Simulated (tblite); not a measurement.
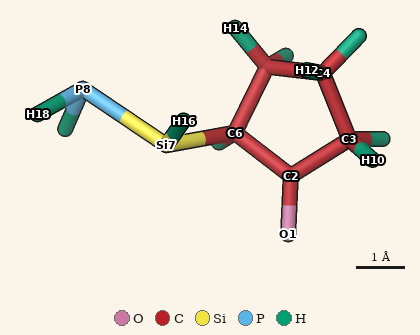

Fig. 1: The structure as given in the input (stick view, seen on its broad side; atoms are numbered from 1 in the order of the input). Bond lengths as drawn: C–C 1.49 to 1.54 Å, C–H 1.08 to 1.10 Å, C–O 1.23 Å, C–Si 1.87 Å, H–P 1.41 Å, H–Si 1.48 Å and P–Si 2.24 Å.

Geometry relaxation of C5H10OPSi (charge −1)

System: C5H10OPSi, charge −1.
Method: GFN2-xTB geometry optimisation, gas phase (tblite 0.8.0).

Input file
```
{"job": {"xc": "GFN2-xTB", "basis": "xTB", "kind": "relax"}, "charge": -1, "multiplicity": 1}
O     -0.506200    -2.392200    -1.205800
C     -0.695400    -1.375300    -0.541900
C     -2.045400    -0.847900    -0.176400
C     -1.724900     0.560600     0.311500
C     -0.349400     0.408800     0.969000
C      0.430700    -0.547900     0.045500
Si     1.509300     0.218500    -1.274600
P      3.276400     1.188800    -0.306600
H     -2.479600    -1.465800     0.614500
H     -2.714500    -0.821300    -1.048200
H     -2.476200     0.921800     1.024400
H     -1.682700     1.252700    -0.518900
H     -0.470300    -0.046100     1.963000
H      0.137500     1.382000     1.105200
H      1.044700    -1.195600     0.679200
H      0.750800     1.279500    -1.968200
H      3.999700     0.010300    -0.015800
H      3.986700     1.475500    -1.493100
```

The first line tells a small driver script what to run in tblite; the rest is the geometry in Å.

Machine: 1 CPU thread, shared host.

Command:
```bash
OMP_NUM_THREADS=1 python <driver script> task.json out
```

What the program printed
```
step      E/eV     max force
  0    -660.92356    2.911
  1    -661.15325    1.757
  2    -661.27132    1.566
  3    -661.33726    0.681
  4    -661.37657    0.498
  5    -661.40268    0.514
  6    -661.42442    0.456
  7    -661.44573    0.392
  8    -661.46050    0.397
  9    -661.47058    0.221
 10    -661.47849    0.225
 11    -661.48560    0.229
 12    -661.49246    0.232
 13    -661.49841    0.187
 14    -661.50374    0.235
 15    -661.50937    0.251
 16    -661.51594    0.222
 17    -661.52291    0.184
 18    -661.52863    0.142
 19    -661.53248    0.147
 20    -661.53534    0.149
 21    -661.53835    0.152
 22    -661.54181    0.149
 23    -661.54504    0.136
 24    -661.54746    0.144
 25    -661.54938    0.141
 26    -661.55142    0.128
 27    -661.55396    0.134
 28    -661.55667    0.119
 29    -661.55884    0.123
 30    -661.56031    0.085
 31    -661.56139    0.079
 32    -661.56234    0.083
 33    -661.56334    0.084
 34    -661.56462    0.083
 35    -661.56618    0.107
 36    -661.56772    0.112
 37    -661.56888    0.081
 38    -661.56975    0.067
 39    -661.57065    0.070
 40    -661.57176    0.116
 41    -661.57285    0.109
 42    -661.57367    0.070
 43    -661.57424    0.056
 44    -661.57466    0.051
 45    -661.57496    0.045
 46    -661.57516    0.034
 47    -661.57533    0.036
 48    -661.57556    0.039
 49    -661.57587    0.059
 50    -661.57623    0.057
 51    -661.57661    0.043
 52    -661.57702    0.057
 53    -661.57754    0.068
 54    -661.57821    0.073
 55    -661.57899    0.078
 56    -661.57975    0.084
 57    -661.58046    0.082
 58    -661.58122    0.077
 59    -661.58220    0.085
 60    -661.58346    0.102
 61    -661.58484    0.111
 62    -661.58599    0.078
 63    -661.58679    0.069
 64    -661.58745    0.061
 65    -661.58817    0.091
 66    -661.58893    0.112
 67    -661.58966    0.075
 68    -661.59020    0.043
 69    -661.59046    0.039
 70    -661.59073    0.042
 71    -661.59111    0.070
 72    -661.59160    0.067
 73    -661.59216    0.056
 74    -661.59259    0.060
 75    -661.59316    0.055
 76    -661.59377    0.061
 77    -661.59427    0.049
 78    -661.59460    0.053
 79    -661.59489    0.070
 80    -661.59524    0.060
 81    -661.59569    0.046
 82    -661.59602    0.040
 83    -661.59627    0.038
 84    -661.59653    0.037
 85    -661.59681    0.037
 86    -661.59705    0.042
 87    -661.59721    0.033
 88    -661.59731    0.026
 89    -661.59742    0.034
 90    -661.59755    0.038
 91    -661.59774    0.043
 92    -661.59797    0.040
 93    -661.59829    0.053
 94    -661.59876    0.067
 95    -661.59940    0.075
 96    -661.60011    0.072
 97    -661.60083    0.067
 98    -661.60162    0.062
 99    -661.60252    0.072
100    -661.60312    0.131
101    -661.60421    0.097
102    -661.60525    0.066
103    -661.60685    0.080
104    -661.60823    0.078
105    -661.60950    0.133
106    -661.61040    0.100
107    -661.61119    0.088
108    -661.61228    0.139
109    -661.61335    0.131
110    -661.61513    0.147
111    -661.61712    0.096
112    -661.61736    0.248
113    -661.61991    0.091
114    -661.62119    0.072
115    -661.62389    0.252
116    -661.62549    0.102
117    -661.62709    0.096
118    -661.63161    0.230
119    -661.63340    0.142
120    -661.63560    0.124
121    -661.63854    0.168
122    -661.64086    0.092
123    -661.64186    0.089
124    -661.64276    0.063
125    -661.64343    0.071
126    -661.64423    0.054
127    -661.64474    0.073
128    -661.64522    0.086
129    -661.64585    0.094
130    -661.64670    0.082
131    -661.64750    0.060
132    -661.64804    0.056
133    -661.64839    0.055
134    -661.64873    0.045
135    -661.64910    0.047
136    -661.64948    0.049
137    -661.64980    0.043
138    -661.65005    0.041
139    -661.65024    0.035
140    -661.65039    0.025
141    -661.65050    0.022
142    -661.65059    0.022
143    -661.65069    0.024
144    -661.65079    0.022
145    -661.65087    0.021
146    -661.65095    0.018
147    -661.65103    0.025
148    -661.65114    0.029
149    -661.65127    0.026
150    -661.65142    0.024
151    -661.65154    0.024
152    -661.65164    0.022
153    -661.65173    0.021
154    -661.65180    0.020
155    -661.65186    0.021
156    -661.65191    0.012
157    -661.65195    0.009
158    -661.65197    0.009
159    -661.65199    0.007
160    -661.65200    0.007
161    -661.65200    0.005
162    -661.65201    0.004
163    -661.65201    0.006
164    -661.65202    0.006
165    -661.65202    0.005
166    -661.65203    0.004
167    -661.65203    0.004
168    -661.65203    0.004
169    -661.65203    0.004
170    -661.65204    0.004
171    -661.65204    0.004
172    -661.65204    0.004
173    -661.65204    0.003
174    -661.65204    0.003
175    -661.65205    0.004
176    -661.65205    0.003
```

Trajectory as extended XYZ (Å, eV, eV/Å), 12 frames, from step=0 to step=176
```
18
Properties=species:S:1:pos:R:3:forces:R:3 step=0 energy=-660.92356
O    -0.5062   -2.3922   -1.2058   -0.3500   0.5920   0.2940
C    -0.6954   -1.3753   -0.5419    2.0360  -0.9710  -0.3670
C    -2.0454   -0.8479   -0.1764   -0.2490   0.7990  -0.3630
C    -1.7249    0.5606    0.3115   -0.1630  -0.1270   0.7290
C    -0.3494    0.4088    0.9690    0.0530   0.3260  -0.0170
C     0.4307   -0.5479    0.0455   -2.4520  -0.5200   1.4800
Si    1.5093    0.2185   -1.2746    1.3840  -0.9040  -2.0190
P     3.2764    1.1888   -0.3066    0.4240   0.4060   0.3490
H    -2.4796   -1.4658    0.6145   -0.0030   0.0190  -0.0860
H    -2.7145   -0.8213   -1.0482    0.0580  -0.2620   0.2460
H    -2.4762    0.9218    1.0244    0.0490   0.0800  -0.0560
H    -1.6827    1.2527   -0.5189    0.1080   0.1050  -0.2310
H    -0.4703   -0.0461    1.9630   -0.0140   0.0860  -0.0400
H     0.1375    1.3820    1.1052    0.0210  -0.1450  -0.0440
H     1.0447   -1.1956    0.6792    0.1810  -0.0200  -0.3710
H     0.7508    1.2795   -1.9682   -0.2250   0.5110   0.4450
H     3.9997    0.0103   -0.0158   -0.3810   0.4130  -0.3700
H     3.9867    1.4755   -1.4931   -0.4770  -0.3890   0.4220
18
Properties=species:S:1:pos:R:3:forces:R:3 step=16 energy=-661.51594
O    -0.4869   -2.4044   -1.2277   -0.0590   0.0060   0.1340
C    -0.6350   -1.4175   -0.5202    0.0600   0.0370  -0.2110
C    -2.0062   -0.8061   -0.2169    0.0660  -0.0320  -0.0070
C    -1.6972    0.5896    0.3090    0.0530  -0.0490   0.0100
C    -0.3193    0.4258    0.9658   -0.0800   0.0200   0.0110
C     0.3926   -0.6046    0.0947   -0.0190  -0.0060   0.1850
Si    1.5171    0.0418   -1.4306    0.0770   0.1800  -0.0240
P     3.1095    1.1585   -0.2765   -0.0420  -0.0090   0.0230
H    -2.4428   -1.4310    0.5693   -0.0860   0.0260   0.0050
H    -2.6737   -0.8269   -1.0794    0.0370   0.0040  -0.0060
H    -2.4596    0.9414    1.0143    0.1030   0.0450  -0.0820
H    -1.6351    1.2951   -0.5257    0.0200  -0.0770   0.1010
H    -0.4474    0.0313    1.9875    0.0480   0.1030  -0.0940
H     0.2160    1.3783    1.0326    0.0230  -0.1290  -0.0290
H     1.1297   -1.1873    0.6473   -0.0210  -0.0460   0.0000
H     0.7495    1.3170   -1.7095   -0.0920  -0.0460  -0.0140
H     3.9012    0.0535   -0.0226   -0.0350   0.0420  -0.1070
H     3.7788    1.4520   -1.4487   -0.0530  -0.0680   0.1050
18
Properties=species:S:1:pos:R:3:forces:R:3 step=32 energy=-661.56234
O    -0.5096   -2.4890   -1.1406    0.0040  -0.0370   0.0300
C    -0.6285   -1.4592   -0.4914    0.0050  -0.0540  -0.0090
C    -1.9811   -0.7904   -0.2442   -0.0050   0.0250   0.0110
C    -1.6319    0.5911    0.2888    0.0420   0.0570   0.0180
C    -0.2659    0.4088    0.9585    0.0180   0.0060   0.0090
C     0.4109   -0.6634    0.1190   -0.0290  -0.0090   0.0210
Si    1.4509    0.0770   -1.4321    0.0130   0.0380  -0.0090
P     3.0174    1.1600   -0.2183   -0.0340  -0.0210  -0.0020
H    -2.4999   -1.3899    0.5101   -0.0240  -0.0020   0.0250
H    -2.5993   -0.7763   -1.1418    0.0070   0.0070  -0.0370
H    -2.3857    0.9887    0.9732   -0.0040  -0.0120   0.0230
H    -1.5327    1.2847   -0.5463    0.0050   0.0230  -0.0320
H    -0.3881    0.0940    2.0043   -0.0030  -0.0710  -0.0430
H     0.3095    1.3379    0.9628   -0.0030   0.0020   0.0250
H     1.1592   -1.2548    0.6468   -0.0120   0.0380  -0.0040
H     0.5803    1.2997   -1.6417    0.0330  -0.0130  -0.0240
H     3.8050    0.0352   -0.0838    0.0190   0.0520  -0.0230
H     3.6807    1.5523   -1.3605   -0.0320  -0.0290   0.0220
18
Properties=species:S:1:pos:R:3:forces:R:3 step=48 energy=-661.57556
O    -0.5505   -2.5759   -1.0177   -0.0010   0.0230  -0.0050
C    -0.6400   -1.4942   -0.4524    0.0150  -0.0050   0.0070
C    -1.9741   -0.7677   -0.2605   -0.0080   0.0170   0.0000
C    -1.5991    0.6076    0.2782    0.0250   0.0170   0.0210
C    -0.2479    0.3845    0.9627    0.0110  -0.0150   0.0000
C     0.4143   -0.6836    0.1085    0.0110  -0.0040   0.0220
Si    1.4375    0.0726   -1.4508   -0.0030  -0.0250   0.0160
P     2.9650    1.1633   -0.2016    0.0060   0.0050  -0.0170
H    -2.5526   -1.3380    0.4727   -0.0140  -0.0090   0.0100
H    -2.5469   -0.7389   -1.1873   -0.0130   0.0140  -0.0340
H    -2.3480    1.0154    0.9623   -0.0150  -0.0090  -0.0020
H    -1.4786    1.3068   -0.5504    0.0120  -0.0130  -0.0020
H    -0.3989    0.0249    1.9908    0.0070   0.0080  -0.0250
H     0.3474    1.3002    1.0132   -0.0220  -0.0250   0.0040
H     1.1856   -1.2586    0.6203   -0.0120  -0.0070   0.0210
H     0.5672    1.2878   -1.6801    0.0000   0.0010   0.0000
H     3.8082    0.0750   -0.1152    0.0040   0.0260  -0.0110
H     3.6027    1.6253   -1.3301   -0.0030   0.0000  -0.0050
18
Properties=species:S:1:pos:R:3:forces:R:3 step=64 energy=-661.58745
O    -0.5857   -2.5920   -0.9959   -0.0400   0.0000  -0.0170
C    -0.6603   -1.5105   -0.4296    0.0410   0.0170   0.0420
C    -1.9673   -0.7192   -0.3097    0.0400  -0.0070  -0.0150
C    -1.5573    0.6244    0.2872   -0.0120  -0.0070  -0.0130
C    -0.2474    0.3328    1.0238   -0.0100   0.0220   0.0170
C     0.4029   -0.7502    0.1835    0.0360   0.0340   0.0110
Si    1.4614   -0.0388   -1.3729   -0.0200   0.0020  -0.0050
P     2.9446    1.2378   -0.2533   -0.0030  -0.0070   0.0110
H    -2.6379   -1.2763    0.3538    0.0400   0.0320   0.0040
H    -2.4561   -0.6388   -1.2820   -0.0080   0.0300   0.0070
H    -2.3206    1.0543    0.9413   -0.0100  -0.0380   0.0170
H    -1.3644    1.3351   -0.5170   -0.0070   0.0010  -0.0070
H    -0.4475   -0.0305    2.0410   -0.0420  -0.0220   0.0060
H     0.3825    1.2205    1.1131    0.0070   0.0270  -0.0280
H     1.1309   -1.3543    0.7225    0.0040  -0.0390  -0.0210
H     0.5693    1.1420   -1.6952   -0.0040  -0.0500  -0.0190
H     3.9147    0.2597   -0.1967   -0.0090   0.0080  -0.0100
H     3.4292    1.7104   -1.4514   -0.0030  -0.0030   0.0210
18
Properties=species:S:1:pos:R:3:forces:R:3 step=80 energy=-661.59524
O    -0.6069   -2.5874   -0.9942    0.0040  -0.0060  -0.0160
C    -0.6583   -1.5077   -0.4222   -0.0200   0.0260   0.0110
C    -1.9326   -0.6620   -0.3597   -0.0110  -0.0350   0.0120
C    -1.5148    0.6499    0.2987   -0.0250  -0.0200  -0.0270
C    -0.2378    0.3038    1.0702   -0.0120  -0.0040  -0.0060
C     0.4045   -0.7976    0.2465    0.0050  -0.0030  -0.0260
Si    1.4927   -0.1563   -1.3150    0.0070   0.0000   0.0030
P     2.8856    1.2808   -0.2733    0.0020  -0.0040  -0.0010
H    -2.6514   -1.2086    0.2600   -0.0140   0.0180  -0.0250
H    -2.3699   -0.5427   -1.3535    0.0250   0.0200   0.0510
H    -2.2958    1.0558    0.9478    0.0160   0.0100   0.0080
H    -1.2898    1.3947   -0.4644    0.0050  -0.0030  -0.0150
H    -0.4920   -0.0638    2.0731    0.0120   0.0000   0.0340
H     0.4192    1.1689    1.1865    0.0060   0.0050  -0.0030
H     1.0853   -1.4381    0.8035    0.0220  -0.0070  -0.0020
H     0.5494    0.9297   -1.7719   -0.0060  -0.0040  -0.0220
H     3.9462    0.4015   -0.2722   -0.0110   0.0150   0.0200
H     3.2575    1.7854   -1.4972   -0.0040  -0.0070   0.0040
18
Properties=species:S:1:pos:R:3:forces:R:3 step=96 energy=-661.60011
O    -0.6470   -2.5889   -0.9989    0.0090  -0.0070   0.0010
C    -0.6743   -1.5124   -0.4176    0.0240  -0.0250  -0.0040
C    -1.9171   -0.6231   -0.3790    0.0220   0.0280   0.0170
C    -1.4692    0.6613    0.3134   -0.0040   0.0120   0.0190
C    -0.2099    0.2732    1.0954    0.0160  -0.0260  -0.0280
C     0.4032   -0.8418    0.2681    0.0180  -0.0350  -0.0170
Si    1.5205   -0.2425   -1.2889   -0.0200   0.0680   0.0150
P     2.7782    1.3451   -0.2923   -0.0230   0.0230   0.0220
H    -2.6880   -1.1462    0.1947   -0.0030  -0.0030  -0.0050
H    -2.2998   -0.4638   -1.3884   -0.0190   0.0060   0.0170
H    -2.2431    1.0778    0.9628   -0.0220   0.0220   0.0030
H    -1.2106    1.4143   -0.4322   -0.0060  -0.0120   0.0110
H    -0.4671   -0.0895    2.1008   -0.0400   0.0130  -0.0250
H     0.4671    1.1232    1.2131    0.0200  -0.0190   0.0040
H     1.0646   -1.5069    0.8199   -0.0160  -0.0090   0.0290
H     0.5442    0.7590   -1.8603    0.0070  -0.0280  -0.0210
H     3.9052    0.5585   -0.2142   -0.0030  -0.0120  -0.0060
H     3.1344    1.8088   -1.5337    0.0410   0.0040  -0.0320
18
Properties=species:S:1:pos:R:3:forces:R:3 step=112 energy=-661.61736
O    -0.7611   -2.5687   -1.0643    0.0060   0.0030  -0.0080
C    -0.7144   -1.5077   -0.4548    0.0620  -0.0130  -0.0260
C    -1.8961   -0.5371   -0.3769    0.0610   0.0030   0.0200
C    -1.3529    0.6911    0.3508    0.0050  -0.0080   0.0380
C    -0.1242    0.1857    1.1171   -0.0270   0.0060  -0.0030
C     0.4117   -0.9400    0.2530   -0.0190   0.0160   0.0190
Si    1.5968   -0.3369   -1.2581    0.0240   0.0400   0.0030
P     2.4561    1.6043   -0.4536    0.1640  -0.1310  -0.1320
H    -2.6926   -1.0319    0.1904    0.0310   0.0420  -0.0070
H    -2.2864   -0.3158   -1.3727    0.0170  -0.0180   0.0400
H    -2.0882    1.1328    1.0283   -0.0330   0.0570  -0.0410
H    -1.0535    1.4537   -0.3727    0.0590  -0.0650   0.0570
H    -0.4180   -0.1885    2.1096   -0.0080   0.0050  -0.0450
H     0.6148    0.9794    1.2712   -0.0280  -0.0360  -0.0140
H     1.0112   -1.6715    0.7950   -0.0460   0.0230  -0.0380
H     0.5722    0.3121   -2.1542    0.0190   0.0350   0.0770
H     3.5273    0.9778    0.1701   -0.1690   0.0810  -0.0660
H     3.1885    1.7676   -1.6155   -0.1180  -0.0380   0.1260
18
Properties=species:S:1:pos:R:3:forces:R:3 step=128 energy=-661.64522
O    -0.8098   -2.5615   -1.0861    0.0050   0.0030   0.0080
C    -0.7176   -1.5118   -0.4612    0.0070  -0.0110  -0.0070
C    -1.8349   -0.4693   -0.3944   -0.0010   0.0160   0.0050
C    -1.2239    0.7126    0.3528   -0.0110   0.0160   0.0120
C    -0.0760    0.1107    1.1656   -0.0200  -0.0110  -0.0140
C     0.4183   -1.0163    0.2821   -0.0130  -0.0140   0.0020
Si    1.5913   -0.3923   -1.2225    0.0350   0.0020  -0.0410
P     2.2009    1.6868   -0.5831   -0.0690   0.0480   0.0160
H    -2.6724   -0.9103    0.1567    0.0180   0.0080   0.0260
H    -2.1978   -0.2140   -1.3913    0.0120  -0.0080  -0.0040
H    -1.9523    1.2340    0.9788    0.0030   0.0300   0.0130
H    -0.8057    1.4320   -0.3553    0.0010  -0.0200  -0.0080
H    -0.4347   -0.2734    2.1313   -0.0140   0.0170  -0.0060
H     0.7041    0.8537    1.3679   -0.0240  -0.0340   0.0070
H     0.9835   -1.7880    0.8004    0.0000   0.0010  -0.0020
H     0.5483    0.0977   -2.1931    0.0390  -0.0070   0.0210
H     3.2037    1.2625    0.2607    0.0270  -0.0410  -0.0140
H     3.0662    1.7532   -1.6464    0.0040   0.0070  -0.0130
18
Properties=species:S:1:pos:R:3:forces:R:3 step=144 energy=-661.65079
O    -0.8238   -2.5653   -1.0729   -0.0030   0.0050  -0.0080
C    -0.7211   -1.5129   -0.4541   -0.0010  -0.0060   0.0070
C    -1.8177   -0.4462   -0.4112   -0.0050  -0.0100  -0.0020
C    -1.1978    0.7238    0.3474   -0.0130  -0.0050  -0.0090
C    -0.0914    0.0896    1.1905   -0.0080   0.0080   0.0000
C     0.4086   -1.0364    0.3094    0.0140   0.0060  -0.0060
Si    1.6185   -0.4127   -1.1718    0.0080  -0.0070  -0.0020
P     2.1638    1.6940   -0.5662    0.0100  -0.0150   0.0020
H    -2.6731   -0.8673    0.1277    0.0060   0.0030   0.0020
H    -2.1526   -0.1896   -1.4173   -0.0110   0.0060   0.0090
H    -1.9281    1.2695    0.9513    0.0180   0.0110  -0.0050
H    -0.7382    1.4259   -0.3528   -0.0080  -0.0090   0.0010
H    -0.4933   -0.2974    2.1375   -0.0100  -0.0020   0.0050
H     0.6951    0.8123    1.4320    0.0110  -0.0010  -0.0100
H     0.9573   -1.8169    0.8315    0.0000  -0.0090   0.0060
H     0.6000    0.0290   -2.1859    0.0020   0.0040   0.0020
H     3.2595    1.2993    0.1719   -0.0040   0.0140  -0.0030
H     2.9255    1.8076   -1.7044   -0.0070   0.0070   0.0110
18
Properties=species:S:1:pos:R:3:forces:R:3 step=160 energy=-661.65200
O    -0.8281   -2.5553   -1.0952   -0.0010   0.0000  -0.0030
C    -0.7255   -1.5102   -0.4644   -0.0020  -0.0010   0.0020
C    -1.8269   -0.4488   -0.4007    0.0010   0.0000   0.0000
C    -1.1928    0.7251    0.3379   -0.0010   0.0000   0.0000
C    -0.0912    0.0876    1.1837   -0.0010   0.0010   0.0010
C     0.4058   -1.0409    0.3032    0.0020   0.0010  -0.0010
Si    1.6363   -0.4181   -1.1612    0.0000   0.0000   0.0020
P     2.1578    1.6949   -0.5565   -0.0060   0.0040   0.0000
H    -2.6624   -0.8734    0.1667    0.0030   0.0040  -0.0030
H    -2.1948   -0.1961   -1.3962   -0.0010  -0.0040   0.0010
H    -1.9118    1.2903    0.9371    0.0020   0.0010  -0.0010
H    -0.7282    1.4110   -0.3749    0.0000  -0.0050  -0.0020
H    -0.4987   -0.2964    2.1296    0.0000   0.0010   0.0040
H     0.6993    0.8060    1.4252    0.0010  -0.0010   0.0000
H     0.9439   -1.8276    0.8277    0.0030   0.0000   0.0010
H     0.6301    0.0162   -2.1902   -0.0030   0.0020  -0.0030
H     3.2589    1.3211    0.1836    0.0040  -0.0030   0.0020
H     2.9194    1.8209   -1.6929    0.0010   0.0000   0.0000
18
Properties=species:S:1:pos:R:3:forces:R:3 step=176 energy=-661.65205
O    -0.8278   -2.5563   -1.0948    0.0030  -0.0010   0.0010
C    -0.7255   -1.5116   -0.4634   -0.0010   0.0010  -0.0020
C    -1.8276   -0.4511   -0.3993   -0.0020   0.0010   0.0010
C    -1.1925    0.7245    0.3357   -0.0010   0.0010   0.0000
C    -0.0907    0.0884    1.1824   -0.0010   0.0010  -0.0010
C     0.4063   -1.0403    0.3022    0.0000   0.0000  -0.0010
Si    1.6323   -0.4149   -1.1650    0.0010   0.0000   0.0010
P     2.1595    1.6947   -0.5525    0.0000  -0.0010   0.0010
H    -2.6616   -0.8746    0.1707    0.0000   0.0000   0.0000
H    -2.1977   -0.2012   -1.3946    0.0000   0.0000   0.0020
H    -1.9102    1.2924    0.9338    0.0000   0.0000  -0.0020
H    -0.7275    1.4071   -0.3798    0.0000   0.0000   0.0010
H    -0.4975   -0.2944    2.1292    0.0000   0.0000   0.0000
H     0.6998    0.8074    1.4224    0.0000  -0.0010   0.0020
H     0.9471   -1.8254    0.8263    0.0030  -0.0010   0.0000
H     0.6232    0.0245   -2.1893   -0.0010   0.0010  -0.0010
H     3.2591    1.3135    0.1865    0.0000   0.0000   0.0000
H     2.9224    1.8235   -1.6879    0.0000  -0.0010   0.0000
```

Results in brief

- outcome: converged
- total energy: −661.6520 eV
- wall time: 1.5 s
- peak memory: 0.18 GiB

Hardware used: one thread of Arm Neoverse V1. The machine was shared with other jobs.
